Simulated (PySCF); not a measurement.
# C11H15FO2: NMR shielding calculation

The run: NMR shielding calculation of C11H15FO2. Method and program: GIAO PBE0/pcSseg-1 NMR shielding, non-relativistic, gas phase (PySCF 2.14.0).

The geometry comes from this level: PBE0-D3(BJ)/def2-SVP. Figures and captions count atoms from 1; the log counts them from 0 in places.

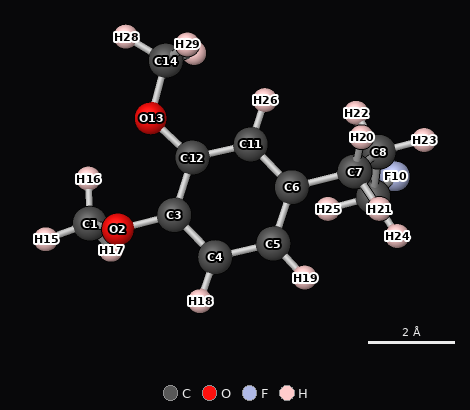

The input geometry (ball-and-stick view, seen at a tilt; atoms are numbered from 1 in the order of the input). Bond lengths as drawn: C–C 1.39 to 1.53 Å, C–F 1.37 Å, C–H 1.09 to 1.11 Å and C–O 1.35 to 1.41 Å.

### Input file
```
{"job": {"kind": "nmr", "xc": "PBE0", "basis": "pcSseg-1", "pop": false}, "charge": 0, "multiplicity": 1}
C     -3.343301    -1.256493    -1.414350
O     -2.824916    -1.693682    -0.179060
C     -1.609928    -1.203595     0.173588
C     -0.524980    -2.064368     0.272097
C      0.727665    -1.604561     0.683978
C      0.916195    -0.260677     0.998470
C      2.267513     0.273216     1.399753
C      2.881428     1.223150     0.370490
C      3.084146     0.575491    -0.979306
F      3.622842     1.479720    -1.862644
C     -0.178417     0.612562     0.905098
C     -1.434496     0.160448     0.503262
O     -2.532783     0.939469     0.415157
C     -2.429336     2.290124     0.766234
H     -4.290506    -1.790826    -1.567324
H     -3.537140    -0.172466    -1.417104
H     -2.657279    -1.504848    -2.243832
H     -0.690071    -3.114681     0.023562
H      1.565376    -2.302792     0.755974
H      2.186030     0.803802     2.362731
H      2.951341    -0.573625     1.574254
H      2.237149     2.108187     0.235006
H      3.852377     1.595088     0.736628
H      3.769744    -0.287746    -0.900639
H      2.126439     0.211770    -1.388602
H     -0.038105     1.663422     1.164120
H     -1.716368     2.830729     0.118672
H     -3.427975     2.726109     0.637104
H     -2.118534     2.415923     1.818293
```

The first line tells a small driver script what to run in PySCF; the rest is the geometry in Å.

Run on 8 threads of Arm Neoverse N1, 54 GiB of memory available, shared host.

### Log
```
coarse grid: 24504 points
cycle   1  E = -677.3826236331  dE =  2.176e+00  |g| = 8.080e-01  |ddm| = 5.047e+00
cycle   2  E = -677.3002815960  dE =  8.234e-02  |g| = 1.091e+00  |ddm| = 1.789e+00
cycle   3  E = -677.5026704030  dE = -2.024e-01  |g| = 1.256e-01  |ddm| = 1.082e+00
cycle   4  E = -677.5054539367  dE = -2.784e-03  |g| = 4.899e-02  |ddm| = 1.531e-01
cycle   5  E = -677.5059592818  dE = -5.053e-04  |g| = 1.422e-02  |ddm| = 6.241e-02
cycle   6  E = -677.5059960877  dE = -3.681e-05  |g| = 6.313e-03  |ddm| = 2.085e-02
cycle   7  E = -677.5060057566  dE = -9.669e-06  |g| = 1.530e-03  |ddm| = 7.482e-03
final grid: 237888 points
cycle   8  E = -677.6187557508  dE = -7.932e-05  |g| = 1.520e-02  |ddm| = 7.571e-02
cycle   9  E = -677.6187119856  dE =  4.377e-05  |g| = 2.202e-02  |ddm| = 2.830e-02
cycle  10  E = -677.6188007862  dE = -8.880e-05  |g| = 2.311e-03  |ddm| = 1.837e-02
cycle  11  E = -677.6188019452  dE = -1.159e-06  |g| = 4.564e-04  |ddm| = 2.877e-03
cycle  12  E = -677.6188019782  dE = -3.294e-08  |g| = 2.757e-04  |ddm| = 6.959e-04
cycle  13  E = -677.6188019975  dE = -1.931e-08  |g| = 4.919e-05  |ddm| = 3.320e-04
cycle  14  E = -677.6188019980  dE = -5.157e-10  |g| = 2.071e-05  |ddm| = 6.450e-05
```

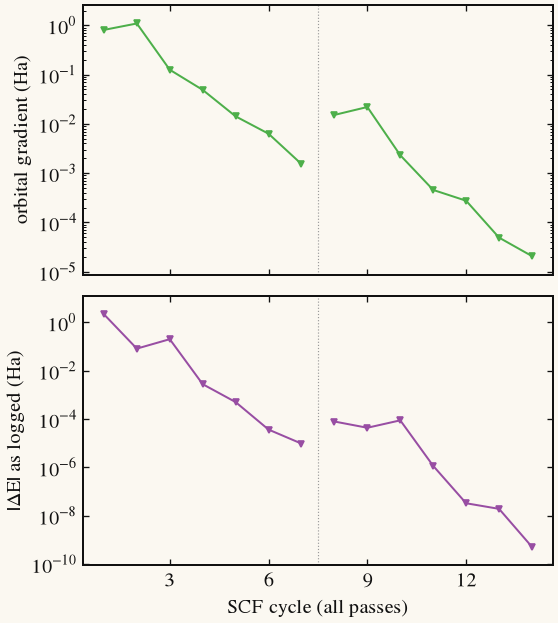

Convergence of the self-consistent field: orbital gradient and size of the energy change against the SCF cycle. The dotted line marks the change from a coarse to the final integration grid. The first 7 cycles use a coarse grid, the final grid takes over at cycle 8, and the field converges after 14 cycles in all.

```
converged SCF energy = -677.6188019980

GIAO shielding tensors (ppm)
atom      isotropic    diamagn.    paramagn.     s11        s22        s33       span
  0 C      125.534     244.483    -118.949     93.573    100.811    182.219     88.646
  1 O      267.836     396.994    -129.157    200.044    261.670    341.795    141.751
  2 C       31.070     259.264    -228.193    -37.145     15.989    114.367    151.512
  3 C       55.846     256.684    -200.838    -36.168     46.504    157.201    193.369
  4 C       58.661     254.961    -196.300    -41.105     61.123    155.965    197.071
  5 C       43.080     264.390    -221.311    -53.723     12.271    170.691    224.415
  6 C      151.120     245.947     -94.826    137.210    144.995    171.157     33.947
  7 C      150.128     248.793     -98.665    139.073    145.669    165.642     26.569
  8 C      100.537     247.824    -147.288     61.146     78.108    162.357    101.211
  9 F      419.087     467.441     -48.354    384.186    420.862    452.212     68.026
 10 C       72.320     261.297    -188.978    -14.225     59.168    172.016    186.240
 11 C       25.542     259.612    -234.070    -43.326      8.341    111.612    154.938
 12 O      241.087     393.144    -152.057    143.992    262.183    317.087    173.095
 13 C      131.028     245.969    -114.941    103.454    113.158    176.472     73.019
 14 H       27.449      26.862       0.588     23.739     24.781     33.828     10.089
 15 H       26.874      30.789      -3.915     20.860     28.309     31.453     10.592
 16 H       28.206      30.121      -1.915     24.524     26.158     33.937      9.412
 17 H       24.216      31.895      -7.679     20.514     24.506     27.628      7.114
 18 H       24.646      34.327      -9.681     21.012     24.512     28.415      7.403
 19 H       28.372      29.860      -1.489     24.425     26.909     33.781      9.356
 20 H       29.157      31.737      -2.580     24.621     28.690     34.159      9.538
 21 H       29.373      32.204      -2.831     25.195     29.811     33.113      7.918
 22 H       29.368      27.610       1.757     25.684     27.059     35.359      9.675
 23 H       27.135      29.549      -2.415     22.442     29.168     29.794      7.353
 24 H       27.414      32.363      -4.950     21.770     26.468     34.003     12.233
 25 H       24.660      36.956     -12.296     19.874     22.287     31.820     11.946
 26 H       27.723      30.978      -3.255     23.855     25.961     33.353      9.498
 27 H       27.121      26.983       0.137     22.304     25.881     33.176     10.872
 28 H       27.744      29.073      -1.329     23.842     25.672     33.718      9.876
```

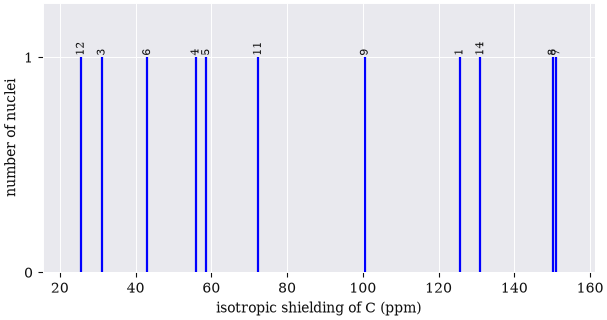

Isotropic shieldings of the carbon nuclei in this fixed geometry, labelled by atom number; shielding grows to the right, so chemical shift grows to the left. The least shielded is C12 (25.5 ppm), the most shielded C7 (151.1 ppm).

### Summary

- outcome: converged
- total energy: −677.618802 hartree
- HOMO: −6.31 eV
- LUMO: −0.24 eV
- dipole moment: 1.42 D
- isotropic shielding, C: 25.5 to 151.1 ppm
- isotropic shielding, O: 241.1 to 267.8 ppm
- isotropic shielding, F: 419.1 ppm
- isotropic shielding, H: 24.2 to 29.4 ppm
- wall time: 2.3 min (CPU time 3.1 min)
- peak memory: 4.8 GiB
